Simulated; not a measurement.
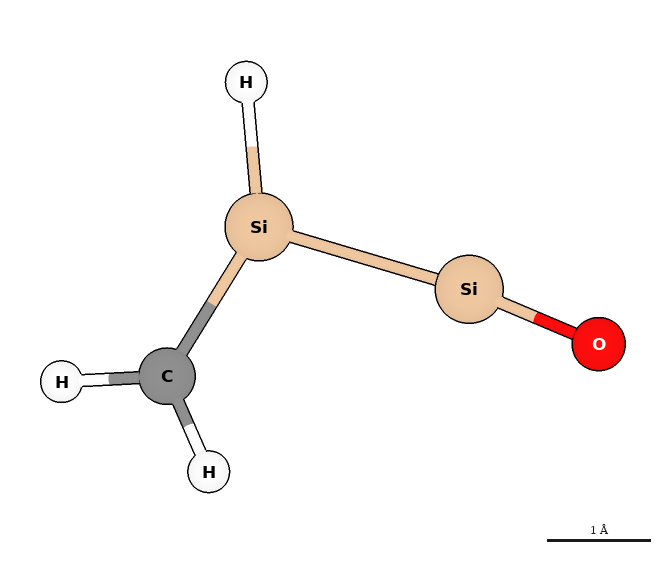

Every bond is drawn as one stick, whatever its order.

The species has charge +1 and is a spin singlet. The computed structure is the end point of a PBE0-D4/def2-TZVP optimisation. No frequency run is at hand to confirm it as a minimum.

Describe the molecule.

The species is CH₃OSi₂⁺. This geometry has Cs symmetry. All atoms lie on one plane. Coordination: 1 C trigonal planar; 1 Si trigonal planar; 1 Si linear.

Run time: the PBE0-D4/def2-TZVP run behind this (7 atoms in its input) needed 25 s of wall time on 2 threads of Arm Neoverse V2. The host was shared, so the time is rough. The program was a development build.
